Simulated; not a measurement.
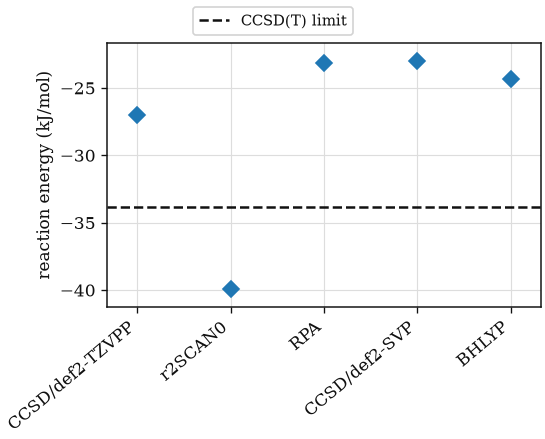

Electronic reaction energy of AsPH₄O (PO[AsH2]) + CH₄OS (OCS) → CH₅OPS (OCSP) + AsH₃O (O[AsH2]) (SMILES in brackets) at several levels (functionals in def2-TZVPP unless a basis is named), isolated molecules at PBE0-D4 triple-zeta geometries, minima by their frequencies, no zero-point or thermal terms. The line is frozen-core CCSD(T) at the basis limit (MP2 extrapolated from triple and quadruple zeta, plus CCSD(T) less MP2 in a smaller set). RPA holds a correlation term that converges slowly with the basis, so part of the distance to the limit is basis error. The distance of CCSD/def2-TZVPP and CCSD/def2-SVP to the limit includes basis error.

> Which level comes closest to the line (CCSD(T) limit), and which misses most?

Closest r2SCAN0 (−39.9 kJ/mol), against −33.8 kJ/mol; farthest CCSD/def2-SVP (−23.0 kJ/mol).

> What do zero-point energy and temperature add?

Zero-point change 7.0 kJ/mol; at 298.15 K and 1 bar the CCSD(T) limit plus thermal terms gives an enthalpy of reaction of −27.8 and a free energy of −21.1 kJ/mol (harmonic PBE0-D4 modes, ideal gas).

Known limits of this run: no scalar relativity up to krypton; outer-core shells are correlated without core-valence functions, which makes the correlated values less sure; one conformer of each flexible molecule.
